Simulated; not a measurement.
A series of calculations on CH$_{7}$BOS

### Relaxation

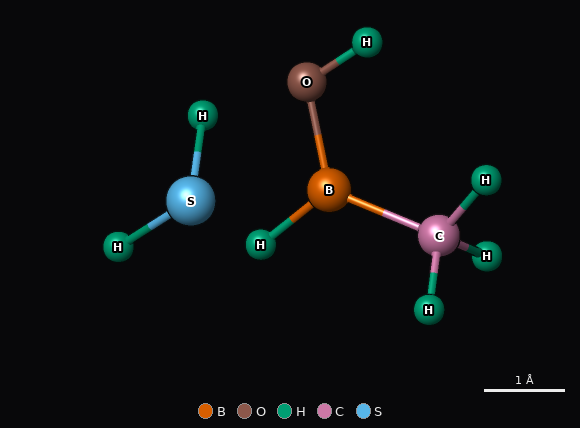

Starting structure of CH7BOS. Style: ball-and-stick. Shown at a tilt.

The run was meant to prepare an end point of a later path (reaction) calculation, from a guessed geometry; whether the relaxed structure still is that end point isn't judged here.

Computed with an electronic-structure code, RKS PBE-D4/6-31G*.

Input
```yaml
crystal:
  periodic: [false, false, false]
  atoms:
    - { symbol: B, position_ang: [-0.189363, -0.192673, 0.273786] }
    - { symbol: O, position_ang: [-0.382721, -0.511513, 1.617954] }
    - { symbol: H, position_ang: [-1.342548, -0.610734, 1.796367] }
    - { symbol: H, position_ang: [0.971143, -0.111654, -0.049636] }
    - { symbol: C, position_ang: [-1.373803, -0.106675, -0.7616] }
    - { symbol: H, position_ang: [-1.397889, -1.041248, -1.359273] }
    - { symbol: H, position_ang: [-2.374684, 0.015423, -0.303496] }
    - { symbol: H, position_ang: [-1.225349, 0.715027, -1.484312] }
    - { symbol: S, position_ang: [0.169145, 2.741209, 1.190456] }
    - { symbol: H, position_ang: [1.488106, 2.511631, 0.945425] }
    - { symbol: H, position_ang: [0.075662, 1.619507, 1.994331] }
basis:
  gaussian: { orbitals: "6-31G*" }
hamiltonian:
  xc: pbe
  dispersion: d4
relax:
  f_tol: 0.03
  max_steps: 50
```

Run as
```bash
dft run input.yaml --threads 1 --pin off --max-ram 2048MiB --backend cpu --events-out ev --progress --plain --runs-dir out
```

> Predict the outcome.

The atom that moves furthest after the best rigid fit is S9 (1.83 Å). By element the largest moves are S 1.83 Å, H 1.09 Å, O 1.02 Å, C 0.67 Å, B 0.54 Å. Some distances before and after: B1–O2 1.395 → 1.373 Å, S9–H11 1.383 → 1.365 Å. Bond angles that change, for instance: B1–O2–H3 109.5° → 111.9°. After 26 geometry steps the energy has fallen by 8.35 kJ/mol. Largest force component: 0.49 eV/Å at the start, 0.02 eV/Å at the end. The forces were under the threshold at step 9 (counted from 0), but the run went on from there. The run took 76 s on 1 thread of Arm Neoverse V1, with other jobs on the host, peak memory 0.15 GiB.

Step by step:

```
step  E − E(0), kJ/mol  largest force component, eV/Å
   0              0.00                         0.4895
   1             -4.02                         0.3966
   2             -4.80                         0.1096
   3             -5.09                         0.1224
   4             -5.62                         0.1604
   5             -5.74                         0.1552
   6             -6.02                         0.0879
   7             -6.09                         0.1120
   8             -6.19                         0.0781
   9             -6.24                         0.0178
  10             -6.30                         0.0495
  11             -6.34                         0.0934
  12             -6.39                         0.0705
  13             -6.51                         0.2391
  14             -6.67                         0.1350
  15             -6.83                         0.1395
  16             -6.99                         0.2606
  17             -7.28                         0.1253
  18             -7.32                         0.1088
  19             -7.54                         0.1177
  20             -7.72                         0.1449
  21             -7.84                         0.1805
  22             -7.98                         0.0854
  23             -8.12                         0.0657
  24             -8.15                         0.1176
  25             -8.17                         0.1242
  26             -8.35                         0.0196
```

Final geometry:

```xyz
11

B    -0.4911    0.0253   -0.1237
O    -0.6598    0.3776    1.1925
H    -1.5446    0.1249    1.5276
H     0.5886    0.3286   -0.5749
C    -1.5923   -0.7027   -0.9796
H    -1.1883   -1.6465   -1.3912
H    -2.5289   -0.9381   -0.4415
H    -1.8522   -0.0888   -1.8628
S     1.2067    2.8595    2.6984
H     2.0213    2.8579    1.6114
H     0.4584    1.8305    2.2038
```

The end point in the same view:

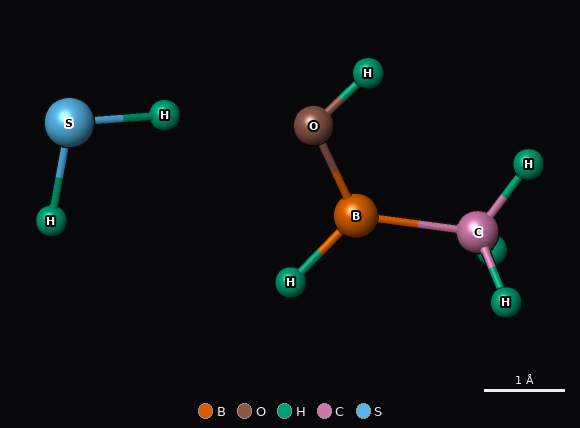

Limits of the set-up: the start holds two separate molecules, 2.2 Å apart at their closest, whose relative position is a soft coordinate.

### Relaxation

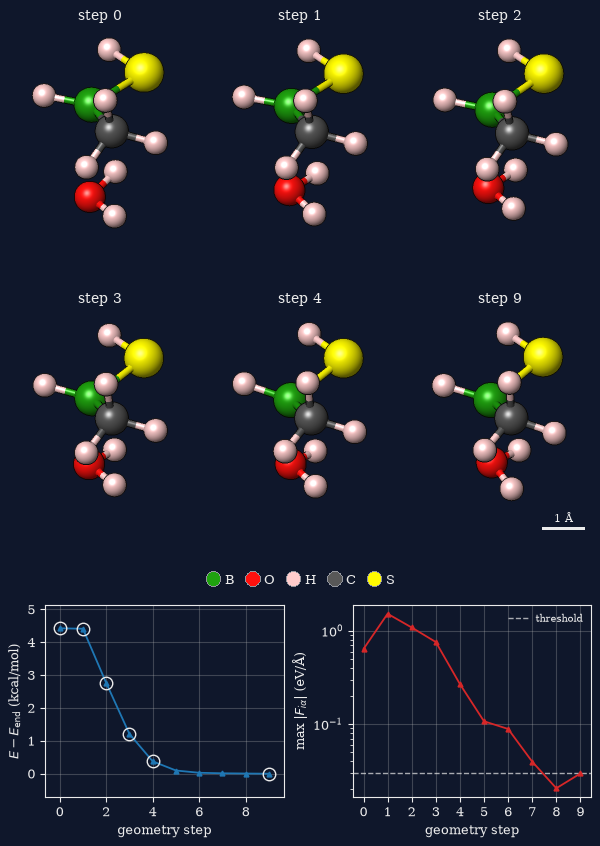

Frames of a relaxation of CH7BOS, marked on the history of the run. Style: ball-and-stick. Shown from a free direction.

The run was meant to prepare an end point of a later path (reaction) calculation, from a guessed geometry; whether the relaxed structure still is that end point isn't judged here.

These are results of RKS PBE-D4/6-31G* in the program, not measurements. Set-up: no spin polarisation; force threshold 0.03 eV/Å; at most 50 steps.

### Describe the path.

Over 9 geometry steps the energy falls by 4.43 kcal/mol. Largest force component: 0.64 eV/Å at the start, 0.03 eV/Å at the end. The largest move after the best rigid fit is that of the O atom, 0.48 Å. By element the largest moves are O 0.48 Å, B 0.34 Å, H 0.31 Å, C 0.11 Å, S 0.05 Å. Near-neighbour distances that change, for instance: B–O 2.605 → 1.787 Å, B–S 1.870 → 1.907 Å, B–C 1.570 → 1.596 Å, C–H 1.110 → 1.104 Å. Among the angles between lasting bonds that change: C–B–S 118.1° → 113.8°, H–B–C 123.5° → 119.4°, H–B–S 117.1° → 114.0°. From step 0 to 1: the O atom moves most (0.19 Å), energy −0.01 kcal/mol. From step 1 to 2: an H atom moves most (0.17 Å), energy −1.65 kcal/mol. From step 2 to 3: O and H atoms move most (0.19 Å), energy −1.55 kcal/mol. From step 3 to 4: an H atom moves most (0.07 Å), energy −0.83 kcal/mol. From step 4 to 9: an H atom moves most (0.12 Å), energy −0.38 kcal/mol.

```json
{"step": "0", "E − E(0), kcal/mol": "0.00", "largest force component, eV/Å": "0.6383"}
{"step": "1", "E − E(0), kcal/mol": "-0.01", "largest force component, eV/Å": "1.5229"}
{"step": "2", "E − E(0), kcal/mol": "-1.66", "largest force component, eV/Å": "1.0852"}
{"step": "3", "E − E(0), kcal/mol": "-3.22", "largest force component, eV/Å": "0.7584"}
{"step": "4", "E − E(0), kcal/mol": "-4.05", "largest force component, eV/Å": "0.2689"}
{"step": "5", "E − E(0), kcal/mol": "-4.33", "largest force component, eV/Å": "0.1073"}
{"step": "6", "E − E(0), kcal/mol": "-4.40", "largest force component, eV/Å": "0.0888"}
{"step": "7", "E − E(0), kcal/mol": "-4.41", "largest force component, eV/Å": "0.0396"}
{"step": "8", "E − E(0), kcal/mol": "-4.42", "largest force component, eV/Å": "0.0206"}
{"step": "9", "E − E(0), kcal/mol": "-4.43", "largest force component, eV/Å": "0.0296"}
```

Limits of the set-up: the start holds two separate molecules, 2.5 Å apart at their closest, whose relative position is a soft coordinate.

### Path

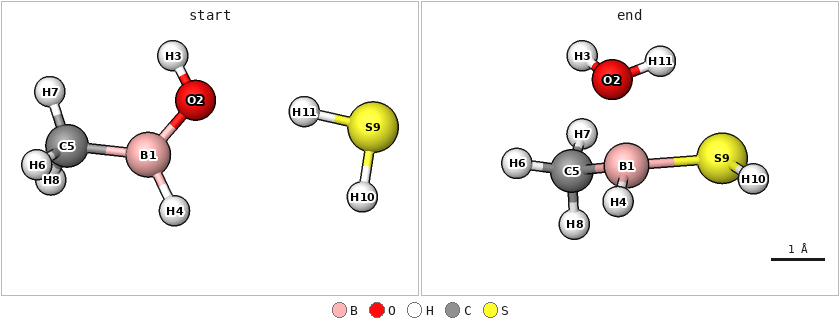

The two relaxed end points of a path for CH7BOS. Style: ball-and-stick. Shown face on.

The calculation used RKS PBE-D4/6-31G*.

Set-up: 7 movable images; climbing image; force threshold 0.05 eV/Å; iteration limit 60.

Start:
```xyz
11

B    -0.4918    0.0275   -0.1257
O    -0.6381    0.3711    1.1955
H    -1.5086    0.0960    1.5501
H     0.5694    0.3582   -0.6006
C    -1.5949   -0.7239   -0.9586
H    -1.1781   -1.6563   -1.3833
H    -2.5128   -0.9836   -0.3999
H    -1.8900   -0.1135   -1.8330
S     1.2028    2.8921    2.6675
H     1.9917    2.9138    1.5618
H     0.4681    1.8470    2.1863
```

End:
```xyz
11

B    -0.0303    0.5174    0.1401
O    -0.1880   -0.2279    1.7563
H    -1.1034   -0.5890    1.7812
H     1.0611    0.1268   -0.1927
C    -1.3197    0.0062   -0.6491
H    -1.3690   -1.0977   -0.7044
H    -2.2817    0.3727   -0.2388
H    -1.2739    0.3660   -1.6924
S    -0.0870    2.3694    0.5910
H     1.2428    2.5641    0.7959
H    -0.2331    0.6204    2.2727
```

**What barrier does the band find between them, and by what path?**

The energy climbs by 18.2 kcal/mol to image 6 and then falls by 10.7 kcal/mol, so the end point sits at +7.5 kcal/mol. Breaking: B1–O2 (1.37 → 1.55 at the top → 1.79 Å), S9–H11 (1.37 → 1.57 at the top → 2.43 Å). Forming: B1–S9 (4.35 → 2.14 at the top → 1.91 Å), O2–H11 (2.09 → 1.36 at the top → 0.99 Å). The band converged in 23 iterations, with a climbing image at the top. At the top, the vibrational analysis gives one imaginary mode (939i cm⁻¹), as a transition state must have.

Energies of the converged images:

| image | path (Å) | E (kcal/mol) |
| --- | --- | --- |
| 0 | 0.00 | 0.0 |
| 1 | 0.85 | 0.1 |
| 2 | 1.70 | 0.3 |
| 3 | 2.55 | 0.5 |
| 4 | 3.40 | 0.9 |
| 5 | 4.25 | 3.4 |
| 6 | 5.10 | 18.2 |
| 7 | 5.55 | 9.5 |
| 8 | 6.01 | 7.5 |

The geometry at the top of the path:

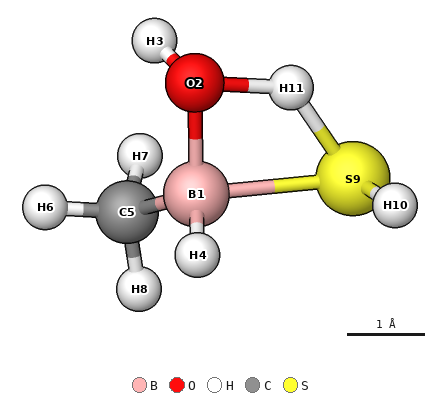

The run took 6.8 min on 1 thread of Arm Neoverse V1 (shared host), peak memory 0.12 GiB.
